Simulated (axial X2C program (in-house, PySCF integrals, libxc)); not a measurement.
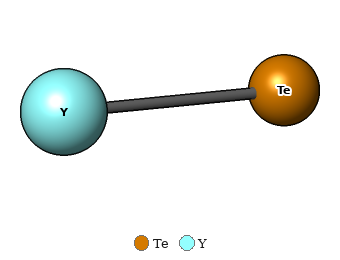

**Figure 1.** The molecule at the reference distance of 2.701 Å.

TeY⁻: relativistic diatomic calculation

TeY⁻, single determinant with M_S = 0 and |Λ| = 0. Computed at this level: PBEsol, spin-free X2C-1e, Te dyall-acv3z, Y dyall-acv3z (cores contracted) (axial X2C program (in-house, PySCF integrals, libxc)).

## Input file
```
{"zs": [52, 39], "q": -1, "bas": ["dyall-acv3z", "dyall-acv3z"], "levels": ["PBE0", "HF", "PBEsol"], "cc": true, "r0": 2.58, "thr": -1.0, "nmax": 90, "npts": 10, "nst": 2, "ntry": 6}
```

The line is the task of a batch: nuclear charges, charge, bases, the levels to run, a first guess of the distance and further settings. This report covers PBEsol without spin-orbit coupling. The log is that of the reference distance 2.701 Å.

Hardware: 1 thread of Intel Xeon (Granite Rapids), 64 GiB of memory available, shared host.

Launched within a batch (the task file carries these settings):
```bash
python <driver script> task.json out
```

## Log
```
spin-free X2C-1e  PBEsol
basis functions 310  fitting functions 1479  grid points 5804
iter        total energy     max residual
   1     -10173.119881073     3.65e-01
   2     -10173.117527464     1.23e-02
   3     -10173.017508942     3.55e-02
   4     -10173.128460649     4.89e-03
   5     -10173.128279317     3.19e-03
   6     -10173.128705129     1.03e-03
   7     -10173.128767642     3.02e-04
   8     -10173.128772078     5.72e-05
   9     -10173.128772333     5.92e-06
  10     -10173.128772335     3.94e-06
  11     -10173.128772335     1.15e-06
converged
one-electron -14808.99961053  Coulomb 4520.93633506  exact exchange 0.00000000  xc functional -282.38922280  nuclear repulsion 397.32372593
```

## The points of the curve

| R (Å) | E (hartree) | dipole (D; origin at the first atom, positive when the second is positive) | highest filled (eV) | lowest empty (eV) |
| --- | --- | --- | --- | --- |
| 2.539 | −10173.123611 | −6.21 | 0.26 | 1.49 |
| 2.620 | −10173.127940 | −6.08 | 0.20 | 1.46 |
| 2.701 | −10173.128772 | −5.93 | 0.14 | 1.40 |
| 2.796 | −10173.126493 | −5.73 | 0.08 | 1.28 |
| 2.890 | −10173.121680 | −5.51 | 0.01 | 1.16 |

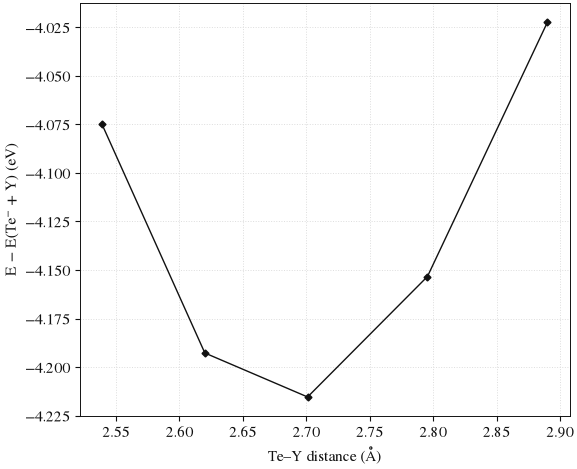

**Figure 2.** Energy at 5 bond lengths, for one set of occupations held fixed; the line joins the points. A polynomial of degree 3 through 5 points gives rₑ = 2.683 Å, ωₑ = 243.6 cm⁻¹ and Bₑ = 0.04437 cm⁻¹. The minimum lies 4.22 eV below Te⁻ + Y, each computed as one determinant at the same level.

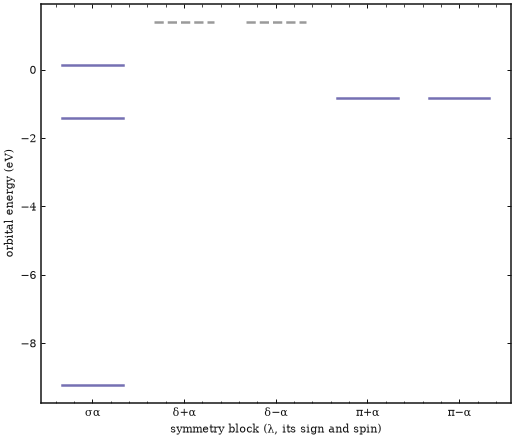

**Figure 3.** Orbital energies near the frontier at 2.70 Å, filled (solid) and empty (dashed); a label such as π−α means λ = −1 and α spin, and the β levels equal the α ones. The highest filled orbital (σα; 50 % Y s, 18 % Y d) lies at 0.14 eV, the lowest empty one (δ−α; 96 % Y d) at 1.40 eV. A filled level above zero is held only by the finite basis .

## Summary

```tsv
quantity	value
outcome	converged; a filled level lies above zero
bond length rₑ	2.683 Å
ωₑ	243.6 cm⁻¹
energy at the minimum	−10173.12884 hartree
depth below the fragments	4.22 eV
wall time	2.8 s
```

## Notes

The highest filled level (PBEsol, up to 0.26 eV) lies above zero. That is common for anions, where the functional's self-interaction leaves the outer electrons unbound; only the finite basis holds them, so such levels depend on it. Caveats: 5 of the 10 points asked for were kept.
